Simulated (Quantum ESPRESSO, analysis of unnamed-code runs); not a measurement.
# Vibrations at Mg_Al-H in AlN (P6_3mc) from displaced atoms (Quantum ESPRESSO)

Aim: the highest vibrational modes at Mg_Al-H in AlN (P6_3mc), charge 0, from forces under small displacements. Model: a cell of 48 host atoms with 1 Mg put on a site of the host and 1 H added.

Main program and level: Quantum ESPRESSO 7.5; Quantum ESPRESSO plane-wave DFT, LDA, GBRV 1.5 LDA potentials; relaxation and finite-displacement force constants of a defect supercell.

### 1. Set-up

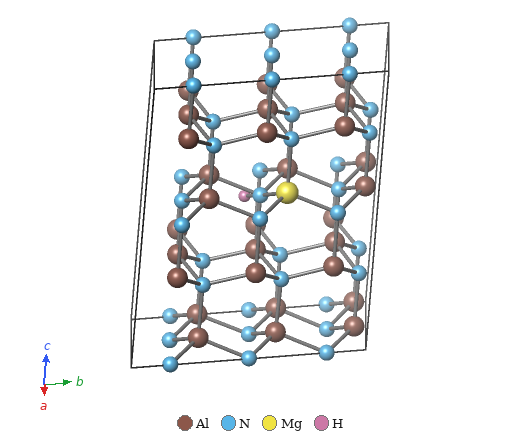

The starting structure, seen slightly off an axis (aluminium brown, nitrogen blue, magnesium yellow, hydrogen pink). Some periodic images of atoms are drawn too.

The cell holds 49 atoms: 23 Al, 24 N, 1 Mg and 1 H. Its edges and angles: a = 6.185 Å, b = 9.278 Å, c = 9.905 Å, α = 90.0°, β = 90.0°, γ = 120.0°. It derives from AlN. Nearest the centre at fractional (0.333, 0.444, 0.440): N12 at 0.02 Å, H49 at 1.03 Å, Mg34 at 1.85 Å, Al2 at 1.89 Å, Al10 at 1.89 Å, Al9 at 1.91 Å, N3 at 3.04 Å, N7 at 3.05 Å.

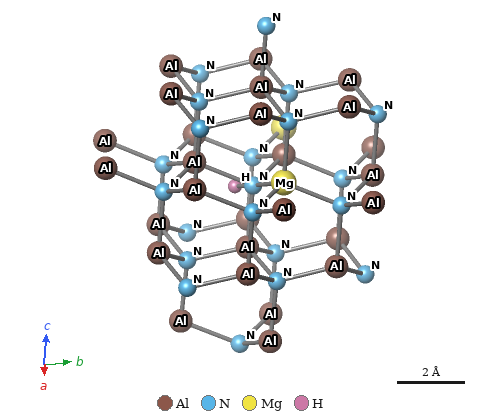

The atoms within 5 Å of the centre.

The host's cell was relaxed beforehand at this level; the supercell's shortest repeat is 6.2 Å, and it is sampled at the zone centre.

### 2. Relaxation

Harmonic modes want a structure without forces; the start is slightly displaced and has no symmetry.

Contents of pw.in:

```
&CONTROL
  calculation = 'relax'
  prefix = 'pwscf'
  outdir = './tmp'
  pseudo_dir = './pseudo'
  tprnfor = .true.
  disk_io = 'low'
  nstep = 90
  forc_conv_thr = 0.00047
  etot_conv_thr = 0.0001
/
&SYSTEM
  ibrav = 0
  nat = 49
  ntyp = 4
  ecutwfc = 45
  ecutrho = 360
  nbnd = 108
  occupations = 'smearing'
  smearing = 'fd'
  degauss = 0.00073499
  nosym = .true.
/
&ELECTRONS
  conv_thr = 5d-08
  electron_maxstep = 100
  mixing_beta = 0.5
/
&IONS
  ion_dynamics = 'bfgs'
/
ATOMIC_SPECIES
Al    26.9815 al_lda_v1.uspp.F.UPF
N     14.0070 n_lda_v1.2.uspp.F.UPF
Mg    24.3050 mg_lda_v1.4.uspp.F.UPF
H      1.0080 h_lda_v1.4.uspp.F.UPF
CELL_PARAMETERS angstrom
   6.1852558645    0.0000000000    0.0000000000
  -4.6389418984    8.0348828905    0.0000000000
   0.0000000000    0.0000000000    9.9051651020
ATOMIC_POSITIONS crystal
Al     0.3337546053    0.1116688260    0.2496351119
Al     0.1638702662    0.2213734167    0.4985469329
N      0.1686890161    0.2247242173    0.1902001787
N      0.3325144575    0.1120255764    0.4414859988
Al     0.3322861874    0.1093740566    0.7500059579
Al     0.1664707650    0.2197127632    0.9993556485
N      0.1602504283    0.2198148371    0.6881565047
N      0.3309886016    0.1087449651    0.9413563351
Al     0.3334517451    0.4440954695    0.2462389719
Al     0.1652923607    0.5554650122    0.5002202350
N      0.1622869753    0.5546636583    0.1894637257
N      0.3328572178    0.4464249923    0.4397226435
Al     0.3344927398    0.4460954752    0.7491664737
Al     0.1665504399    0.5557617777    1.0001452329
N      0.1638023625    0.5556976998    0.6930033070
N      0.3307845807    0.4460487903    0.9411262880
Al     0.3345785640    0.7815122739    0.2512045924
Al     0.1638625766    0.8890280014    0.5009219607
N      0.1671650186    0.8901637877    0.1908448260
N      0.3369656317    0.7804632967    0.4399223460
Al     0.3331772732    0.7769128464    0.7502429861
Al     0.1629764673    0.8878074151    0.9997515326
N      0.1704497537    0.8910268589    0.6889412578
N      0.3323119888    0.7789854547    0.9379282992
Al     0.8320738758    0.1109294889    0.2519538307
Al     0.6678804074    0.2216113617    0.4994904871
N      0.6681930725    0.2250664392    0.1902973728
N      0.8330905488    0.1117693444    0.4407626527
Al     0.8312950413    0.1090313028    0.7500328080
Al     0.6672236742    0.2243992204    1.0010376562
N      0.6675439440    0.2234699970    0.6904308719
N      0.8358773096    0.1111010298    0.9418289946
Al     0.8306881637    0.4450916464    0.2474937045
Mg     0.6613044323    0.5549871410    0.4986858285
N      0.6702074975    0.5597462026    0.1896860277
N      0.8321077910    0.4448279037    0.4416921432
Al     0.8326171965    0.4440600003    0.7511140385
Al     0.6664802085    0.5536258288    0.9999287351
N      0.6652758087    0.5535869817    0.6913390476
N      0.8326137201    0.4462591556    0.9412374298
Al     0.8327223888    0.7766744096    0.2498706376
Al     0.6602377522    0.8867767109    0.5005981148
N      0.6626900048    0.8904693894    0.1883013361
N      0.8339846999    0.7761993522    0.4421252169
Al     0.8314991161    0.7749087213    0.7519419184
Al     0.6700708443    0.8887660415    0.9996338360
N      0.6649136136    0.8870684173    0.6926092147
N      0.8319450818    0.7776822113    0.9397442054
H      0.1485116961    0.3815546663    0.4092756573
K_POINTS gamma
```

The run is started by

```bash
$ OMP_NUM_THREADS=1 mpirun -n 4 pw.x -in pw.in > pw.out
```

The program printed:

```text
[shortened: banners, details of potentials and solvers, and blank lines are left out]
     gamma-point specific algorithms are used
     bravais-lattice index     =            0
     lattice parameter (alat)  =      11.6884  a.u.
     unit-cell volume          =    3321.9687 (a.u.)^3
     number of atoms/cell      =           49
     number of atomic types    =            4
     number of electrons       =       200.00
     number of Kohn-Sham states=          108
     kinetic-energy cutoff     =      45.0000  Ry
     charge density cutoff     =     360.0000  Ry
     scf convergence threshold =      5.0E-08
     mixing beta               =       0.5000
     number of iterations used =            8  plain     mixing
     energy convergence thresh.=      1.0E-04
     force convergence thresh. =      4.7E-04
     Exchange-correlation=  SLA  PZ   NOGX NOGC
                           (   1   1   0   0   0   0   0)
     nstep                     =           90
     crystal axes: (cart. coord. in units of alat)
               a(1) = (   1.000000   0.000000   0.000000 )
               a(2) = (  -0.750000   1.299038   0.000000 )
               a(3) = (   0.000000   0.000000   1.601416 )
     PseudoPot. # 1 for Al read from file:
     al_lda_v1.uspp.F.UPF
     Pseudo is Ultrasoft + core correction, Zval =  3.0
[...]
PseudoPot. # 2 for N  read from file:
     n_lda_v1.2.uspp.F.UPF
     Pseudo is Ultrasoft + core correction, Zval =  5.0
     PseudoPot. # 3 for Mg read from file:
     mg_lda_v1.4.uspp.F.UPF
     Pseudo is Ultrasoft, Zval = 10.0
[...]
PseudoPot. # 4 for H  read from file:
     h_lda_v1.4.uspp.F.UPF
     Pseudo is Ultrasoft, Zval =  1.0
     atomic species   valence    mass     pseudopotential
     Al                3.00    26.98150     Al( 1.00)
     N                 5.00    14.00700     N ( 1.00)
     Mg               10.00    24.30500     Mg( 1.00)
     H                 1.00     1.00800     H ( 1.00)
     No symmetry found
     site n.     atom                  positions (alat units)
         1        Al     tau(   1) = (   0.2500030   0.1450621   0.3997696  )
         2        Al     tau(   2) = (  -0.0021598   0.2875725   0.7983808  )
         3        N      tau(   3) = (   0.0001459   0.2919253   0.3045895  )
         4        N      tau(   4) = (   0.2484953   0.1455255   0.7070026  )
[...]
number of k points=     1  Fermi-Dirac smearing, width (Ry)=  0.0007
                       cart. coord. in units 2pi/alat
        k(    1) = (   0.0000000   0.0000000   0.0000000), wk =   2.0000000
     Dense  grid:   191590 G-vectors     FFT dimensions: (  72, 108, 120)
     Smooth grid:    67687 G-vectors     FFT dimensions: (  50,  75,  80)
     starting charge     199.6492, renormalised to     200.0000
     Self-consistent Calculation
     iteration #  1     ecut=    45.00 Ry     beta= 0.50
     total energy              =    -762.79357219 Ry
     estimated scf accuracy    <      15.32605897 Ry
     iteration #  2     ecut=    45.00 Ry     beta= 0.50
     total energy              =    -767.27941089 Ry
     estimated scf accuracy    <       1.64057243 Ry
     iteration #  3     ecut=    45.00 Ry     beta= 0.50
     total energy              =    -767.38475567 Ry
     estimated scf accuracy    <       0.15779722 Ry
[...]
c_bands:  1 eigenvalues not converged
[...]
[... 107 further cycles ...]
[...]
estimated scf accuracy    <       0.00000011 Ry
     iteration #  4     ecut=    45.00 Ry     beta= 0.50
     total energy              =    -767.56165717 Ry
     estimated scf accuracy    <       0.00000001 Ry
     iteration #  5     ecut=    45.00 Ry     beta= 0.50
     total energy              =    -767.56165717 Ry
     estimated scf accuracy    <          1.9E-09 Ry
     iteration #  6     ecut=    45.00 Ry     beta= 0.50
     End of self-consistent calculation
          k = 0.0000 0.0000 0.0000 (  8478 PWs)   bands (ev):
   -64.8744 -32.3636 -32.3231 -32.3150  -8.7009  -7.8175  -7.1329  -6.9696
    -6.7459  -6.5106  -6.1047  -6.0588  -6.0261  -6.0166  -5.9829  -5.8528
    -5.8214  -5.6229  -5.6041  -5.5478  -5.5273  -5.4841  -5.3369  -5.2391
    -5.1718  -5.1494  -4.9819  -4.9005   0.7169   0.9613   1.3394   1.4010
[...]
the Fermi energy is     8.1442 ev
!    total energy              =    -767.56165717 Ry
     estimated scf accuracy    <          1.6E-10 Ry
     smearing contrib. (-TS)   =       0.00000000 Ry
     internal energy E=F+TS    =    -767.56165717 Ry
     The total energy is F=E-TS. E is the sum of the following terms:
     one-electron contribution =    -141.88535515 Ry
     hartree contribution      =     193.50315738 Ry
     xc contribution           =    -248.81625172 Ry
     ewald contribution        =    -570.36320769 Ry
     convergence has been achieved in   6 iterations
     Forces acting on atoms (cartesian axes, Ry/au):
     atom    1 type  1   force =    -0.00022909    0.00014415   -0.00002844
     atom    2 type  1   force =    -0.00020090   -0.00010014   -0.00012290
     atom    3 type  2   force =    -0.00017847    0.00015334   -0.00023604
     atom    4 type  2   force =     0.00009439   -0.00015266   -0.00006580
[...]
Total force =     0.001853     Total SCF correction =     0.000032
     Energy error            =      7.6E-06 Ry
     Gradient error          =      5.2E-04 Ry/Bohr
     number of scf cycles    =  17
     number of bfgs steps    =  16
     energy             old  =    -767.5616495692 Ry
     energy             new  =    -767.5616571708 Ry
     CASE: energy            _new < energy            _old
     new trust radius        =       0.0015903377 bohr
     new conv_thr            =       0.0000000005 Ry
ATOMIC_POSITIONS (crystal)
Al               0.3368653473        0.1118724260        0.2493973649
Al               0.1613759070        0.2090486304        0.5049145022
N                0.1665237836        0.2189187485        0.1898407089
N                0.3406029140        0.1145603630        0.4416983127
[...]
Self-consistent Calculation
     iteration #  1     ecut=    45.00 Ry     beta= 0.50
     total energy              =    -767.56166056 Ry
     estimated scf accuracy    <       0.00000339 Ry
     iteration #  2     ecut=    45.00 Ry     beta= 0.50
     total energy              =    -767.56166095 Ry
     estimated scf accuracy    <       0.00000036 Ry
     iteration #  3     ecut=    45.00 Ry     beta= 0.50
     total energy              =    -767.56166100 Ry
     estimated scf accuracy    <       0.00000007 Ry
     iteration #  4     ecut=    45.00 Ry     beta= 0.50
     total energy              =    -767.56166107 Ry
     estimated scf accuracy    <          6.3E-09 Ry
     iteration #  5     ecut=    45.00 Ry     beta= 0.50
     total energy              =    -767.56166107 Ry
     estimated scf accuracy    <          1.5E-09 Ry
     iteration #  6     ecut=    45.00 Ry     beta= 0.50
     End of self-consistent calculation
          k = 0.0000 0.0000 0.0000 (  8478 PWs)   bands (ev):
   -64.8739 -32.3631 -32.3225 -32.3145  -8.7016  -7.8177  -7.1330  -6.9690
    -6.7461  -6.5108  -6.1051  -6.0589  -6.0261  -6.0165  -5.9829  -5.8527
    -5.8213  -5.6229  -5.6044  -5.5474  -5.5270  -5.4843  -5.3371  -5.2390
    -5.1716  -5.1494  -4.9818  -4.9003   0.7168   0.9614   1.3392   1.4013
[...]
the Fermi energy is     8.1442 ev
!    total energy              =    -767.56166107 Ry
     estimated scf accuracy    <          8.2E-11 Ry
     smearing contrib. (-TS)   =       0.00000000 Ry
     internal energy E=F+TS    =    -767.56166107 Ry
     The total energy is F=E-TS. E is the sum of the following terms:
     one-electron contribution =    -141.88635427 Ry
     hartree contribution      =     193.50379697 Ry
     xc contribution           =    -248.81635941 Ry
     ewald contribution        =    -570.36274435 Ry
     convergence has been achieved in   6 iterations
     Forces acting on atoms (cartesian axes, Ry/au):
     atom    1 type  1   force =    -0.00013067    0.00001363    0.00006537
     atom    2 type  1   force =    -0.00010930   -0.00017656   -0.00007787
     atom    3 type  2   force =    -0.00013666    0.00006410   -0.00015599
     atom    4 type  2   force =     0.00006424   -0.00013504   -0.00001687
[...]
Total force =     0.001313     Total SCF correction =     0.000022
     Energy error            =      3.9E-06 Ry
     Gradient error          =      3.5E-04 Ry/Bohr
     bfgs converged in  18 scf cycles and  17 bfgs steps
     (criteria: energy <  1.0E-04 Ry, force <  4.7E-04 Ry/Bohr)
     End of BFGS Geometry Optimization
     Final energy             =    -767.5616610673 Ry
Begin final coordinates
ATOMIC_POSITIONS (crystal)
Al               0.3368653473        0.1118724260        0.2493973649
Al               0.1613759070        0.2090486304        0.5049145022
N                0.1665237836        0.2189187485        0.1898407089
N                0.3406029140        0.1145603630        0.4416983127
[...]
End final coordinates
   JOB DONE.
```

The job ended after 3.1 min (4 MPI ranks of Arm Neoverse V1, shared host; peak memory 1.1 GiB).

Step by step:

| step | energy less that of the first step (eV) |
| --- | --- |
| 0 | 0.0000 |
| 1 | -1.2946 |
| 2 | -1.6532 |
| 3 | -1.7827 |
| 4 | -1.8533 |
| 5 | -1.8914 |
| 6 | -1.9049 |
| 7 | -1.9140 |
| 8 | -1.9188 |
| 9 | -1.9224 |
| 10 | -1.9245 |
| 11 | -1.9256 |
| 12 | -1.9262 |
| 13 | -1.9266 |
| 14 | -1.9269 |
| 15 | -1.9271 |
| 16 | -1.9272 |
| 17 | -1.9272 |

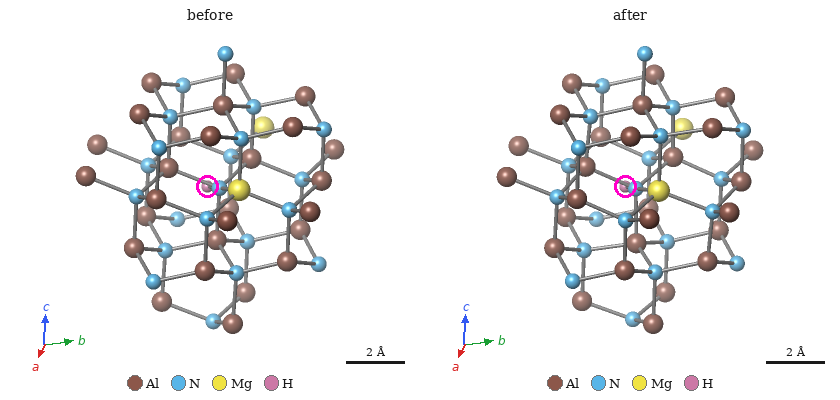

Before and after: the atoms that start within 5 Å of the centre. H49, which moves most, is ringed if it is among them.

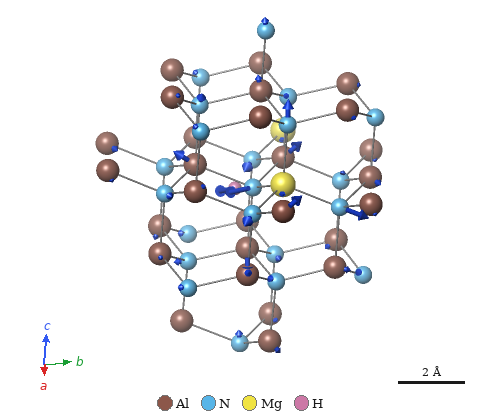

Displacements in the relaxation near the centre, exaggerated; the longest in the cell stands for 0.27 Å.

The atoms that moved most (Å):

| atom | dx | dy | dz | length |
| --- | --- | --- | --- | --- |
| H49 | -0.232 | -0.094 | -0.092 | 0.267 |
| N12 | -0.186 | -0.141 | -0.096 | 0.253 |
| N44 | -0.023 | 0.148 | -0.052 | 0.158 |
| Al2 | 0.042 | -0.099 | 0.063 | 0.125 |
| Al9 | 0.019 | 0.012 | -0.118 | 0.120 |
| N39 | -0.017 | -0.006 | 0.116 | 0.117 |
| Al10 | -0.069 | 0.075 | 0.055 | 0.115 |
| N36 | 0.088 | -0.034 | -0.034 | 0.100 |

From the first step to the last the energy fell by 1.927 eV, and the largest move was 0.27 Å (H49).

### 3. Displaced atoms

Forces at +u and −u give one row of force constants by a central difference; the threshold is tighter, since small differences of forces are read.

6 atoms, the light atom and those nearest to it (Al2, Al9, Al10, N12, N36 and H49) are moved by ±0.015 Å along x, y and z, one at a time: 36 runs. The first:

Contents of pw.in:

```
&CONTROL
  calculation = 'scf'
  prefix = 'pwscf'
  outdir = './tmp'
  pseudo_dir = './pseudo'
  tprnfor = .true.
  disk_io = 'low'
/
&SYSTEM
  ibrav = 0
  nat = 49
  ntyp = 4
  ecutwfc = 45
  ecutrho = 360
  nbnd = 108
  occupations = 'smearing'
  smearing = 'fd'
  degauss = 0.00073499
  nosym = .true.
/
&ELECTRONS
  conv_thr = 1d-09
  electron_maxstep = 100
  mixing_beta = 0.5
  startingpot = 'file'
  startingwfc = 'file'
/
ATOMIC_SPECIES
Al    26.9815 al_lda_v1.uspp.F.UPF
N     14.0070 n_lda_v1.2.uspp.F.UPF
Mg    24.3050 mg_lda_v1.4.uspp.F.UPF
H      1.0080 h_lda_v1.4.uspp.F.UPF
CELL_PARAMETERS angstrom
   6.1852558645    0.0000000000    0.0000000000
  -4.6389418984    8.0348828905    0.0000000000
   0.0000000000    0.0000000000    9.9051651020
ATOMIC_POSITIONS crystal
Al     0.3368653473    0.1118724260    0.2493973649
Al     0.1638010290    0.2090486304    0.5049145022
[... 6 atom lines left out ...]
Al     0.3376691423    0.4455830052    0.2343125567
Al     0.1610847107    0.5647409417    0.5057506919
[... 1 atom line left out ...]
N      0.2895968667    0.4288431096    0.4299928991
[... 21 atom lines left out ...]
Mg     0.6594098631    0.5550199252    0.4956981497
[... 14 atom lines left out ...]
H      0.1021632535    0.3698502657    0.3999945863
K_POINTS gamma
```

The program printed:

```text
[shortened: banners, details of potentials and solvers, and blank lines are left out]
[banner, memory and clock lines left out]
     gamma-point specific algorithms are used
     bravais-lattice index     =            0
     lattice parameter (alat)  =      11.6884  a.u.
     unit-cell volume          =    3321.9687 (a.u.)^3
     number of atoms/cell      =           49
     number of atomic types    =            4
     number of electrons       =       200.00
     number of Kohn-Sham states=          108
     kinetic-energy cutoff     =      45.0000  Ry
     charge density cutoff     =     360.0000  Ry
     scf convergence threshold =      1.0E-09
     mixing beta               =       0.5000
     number of iterations used =            8  plain     mixing
     Exchange-correlation=  SLA  PZ   NOGX NOGC
                           (   1   1   0   0   0   0   0)
     crystal axes: (cart. coord. in units of alat)
               a(1) = (   1.000000   0.000000   0.000000 )
[...]
The initial density is read from file :
     ./tmp/pwscf.save/charge-density
     Self-consistent Calculation
     iteration #  1     ecut=    45.00 Ry     beta= 0.50
     total energy              =    -767.56118764 Ry
     estimated scf accuracy    <       0.00077498 Ry
     iteration #  2     ecut=    45.00 Ry     beta= 0.50
[...]
total energy              =    -767.56143511 Ry
     estimated scf accuracy    <       0.00000001 Ry
     iteration #  7     ecut=    45.00 Ry     beta= 0.50
[...]
k = 0.0000 0.0000 0.0000 (  8478 PWs)   bands (ev):
   -64.8739 -32.3631 -32.3225 -32.3146  -8.6904  -7.8161  -7.1329  -6.9712
[...]
the Fermi energy is     8.1478 ev
!    total energy              =    -767.56143511 Ry
     estimated scf accuracy    <          8.1E-10 Ry
[...]
convergence has been achieved in   7 iterations
     Forces acting on atoms (cartesian axes, Ry/au):
     atom    1 type  1   force =    -0.00001391   -0.00001749   -0.00107660
[...]
Total force =     0.018295     Total SCF correction =     0.000061
```

Run time: 11 s. Hardware: 4 MPI ranks; peak memory 1.1 GiB; 43 s of CPU time.

Force on H49 when it is itself moved (eV/Å):

| move | Fx | Fy | Fz |
| --- | --- | --- | --- |
| −x | 0.3579 | 0.1663 | 0.1110 |
| +x | -0.3969 | -0.1823 | -0.1238 |
| −y | 0.1665 | 0.1485 | 0.0640 |
| +y | -0.1813 | -0.1427 | -0.0670 |
| −z | 0.1136 | 0.0680 | 0.1002 |
| +z | -0.1207 | -0.0629 | -0.0952 |

The 36 runs took 7.5 min together.

### 4. The modes

The force constants among the moved atoms are symmetrised, corrected on the diagonal by the sum over all atoms, weighted by the masses and diagonalised.

Frequencies (cm⁻¹): 305, 318, 357, 436, 462, 468, 483, 491, 498, 531, 576, 595, 626, 662, 759, 989, 1033, 3141.

The highest, neighbours within 1.3 cm⁻¹ together:

| mode (cm⁻¹) | modes | mostly on | share |
| --- | --- | --- | --- |
| 3141 | 1 | H49 | 0.94 |
| 1033 | 1 | H49 | 0.93 |
| 989 | 1 | H49 | 0.92 |
| 759 | 1 | N36 | 0.75 |
| 662 | 1 | N36 | 0.82 |
| 626 | 1 | 2 N atoms | 0.78 |
| 595 | 1 | 2 N atoms | 0.84 |
| 576 | 1 | N12 | 0.61 |

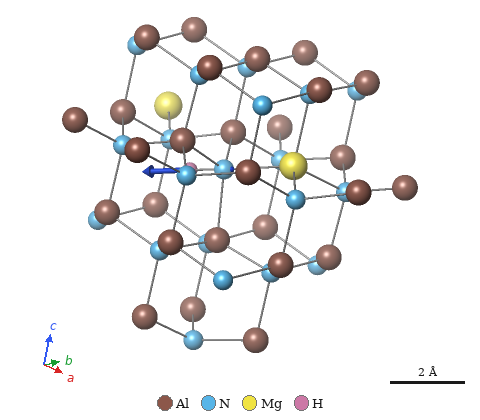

Displacements in the mode at 3141 cm⁻¹; arrows are exaggerated.

With one mass changed (modes that lie mostly on that atom and can be followed):

| atom | new mass (u) | mode (cm⁻¹) | with the new mass (cm⁻¹) | old over new |
| --- | --- | --- | --- | --- |
| H49 | 2.014 | 3141 | 2295 | 1.369 |
| H49 | 2.014 | 989 | 733 | 1.349 |

### 5. Results

| Item | Value |
| --- | --- |
| atoms displaced | 6 |
| highest modes | 3141, 1033, 989, 759 cm⁻¹ |
| highest mode lies on | H49, share 0.94 |

What this shows: The highest mode lies at 3141 cm⁻¹, with a share of 0.94 on H49. In the relaxed cell the nearest neighbours of H49 are N12 at 1.05 Å, Al10 at 1.96 Å and Al2 at 2.00 Å. A mass of 2.01 u on H49 moves the 3141 cm⁻¹ mode to 2295 cm⁻¹, a ratio of 1.369 against 1.414 for the atom alone on a fixed wall. The host's spectrum isn't part of this session; modes inside it are discrete here only because the other atoms are held. The runs told in this session's steps took 11 min of wall time together, on 4 MPI ranks. Limits: harmonic modes at zero temperature, one cell at the zone centre, and LDA's own bond lengths, which move frequencies by a few per cent; hydrogen in a bridge or a short hydrogen bond is strongly anharmonic, and modes on the outer displaced atoms depend on the cut.

[Logs are printed without paths, hosts, clocks, repeated set-up lines and the standing remarks that a program may print on its own settings, such as how far it seeks lower states.]

[Hosts, paths, dates, database ids (printed as entryN), source tags and the programs' standing remarks are cut or masked in the printed files.]
